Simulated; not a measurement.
**CH₈O₂Si₂: single-point calculation**

- system: CH₈O₂Si₂, SMILES C[SiH](O)O[SiH3]
- method: RKS SVWN5/cc-pVTZ

The geometry comes from this level: PBE0-D4/def2-TZVP.

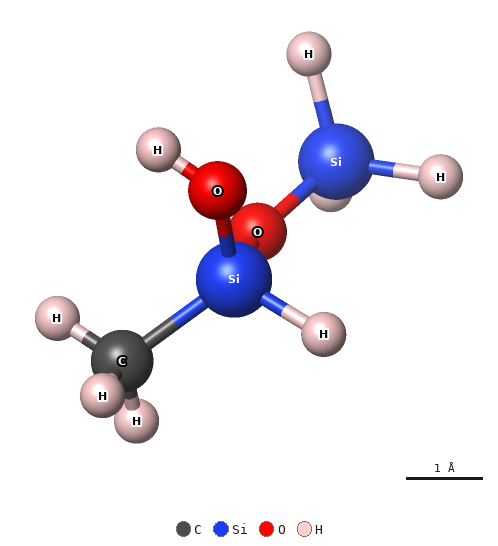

Fig. 1: The structure (ball-and-stick view, seen at a tilt).

**The input**
```yaml
crystal:
  periodic: [false, false, false]
  atoms:
    - {symbol: C, position_ang: [-1.327388, 1.338608, 1.039272]}
    - {symbol: Si, position_ang: [0.267683, 0.496226, 0.615747]}
    - {symbol: O, position_ang: [1.353429, 1.521902, -0.068826]}
    - {symbol: O, position_ang: [-0.093518, -0.741411, -0.393776]}
    - {symbol: Si, position_ang: [0.551843, -2.008712, -1.201132]}
    - {symbol: H, position_ang: [-1.822096, 1.718273, 0.140930]}
    - {symbol: H, position_ang: [-1.156639, 2.177714, 1.717682]}
    - {symbol: H, position_ang: [-2.013015, 0.639596, 1.524679]}
    - {symbol: H, position_ang: [0.972570, -0.035212, 1.805340]}
    - {symbol: H, position_ang: [1.067345, 2.057529, -0.809750]}
    - {symbol: H, position_ang: [1.095077, -1.558719, -2.509122]}
    - {symbol: H, position_ang: [-0.520155, -3.007501, -1.436018]}
    - {symbol: H, position_ang: [1.645263, -2.633092, -0.410225]}
basis:
  gaussian: {orbitals: cc-pVTZ, point_charges: [{charge: 0.50, position_ang: [4.643, -0.569, 0.145]}]}
hamiltonian: {xc: {name: SVWN5}, pseudopotentials: {relativity: scalar}}
scf: {lower_state_search: light}
multiplicity: 3
output: {forces: true}
```

Launch command:
```bash
dft run in.yaml --threads 4 --pin off --events-out ev --progress --plain --max-ram 10444MiB
```

**What the program printed**
```
Error: YAML parse error: error: line 21 column 1: unknown field `multiplicity`, expected one of crystal, accuracy, basis, kpoints, hamiltonian, magnetization, projection, total_charge, correlation, batch, efield, external_charges, scf, relax, neb, saddle, md, ramp, phonons, dielectric, real_time, elastic, magnetic_configurations, gw, evaluate, workflow, output, checkpoint, execution
  --> <input>:21:1
   |
19 | hamiltonian: {xc: {name: SVWN5}, pseudopotentials: {relativity: s…
20 | scf: {lower_state_search: light}
21 | multiplicity: 3
   | ^ unknown field `multiplicity`, expected one of crystal, accuracy, basis, kpoints, hamiltonian, magnetization, projection, total_charge, correlation, batch, efield, external_charges, scf, relax, neb, saddle, md, ramp, phonons, dielectric, real_time, elastic, magnetic_configurations, gw, evaluate, workflow, output, checkpoint, execution
22 | output: {forces: true}
   |
```

**Outcome**

- outcome: refused by the program
- hardware: 4 threads of Arm Neoverse V1, 23 GiB of memory available, shared host

A setting was made wrong on purpose: key. The program refused the input: “YAML parse error: error: line 21 column 1: unknown field `multiplicity`, expected one of crystal, accuracy, basis, kpoints, hamiltonian, magnetization, projection, total_charge, correlation, batch, efield, external_charges, scf, relax, neb, saddle, md, ramp, phonons, dielectric, real_time, elastic, …”

Timing: the run behind this (13 atoms in its input) lasted 0.05 s of wall time on 4 threads of Arm Neoverse V1. The machine was shared, and the program was a development build.
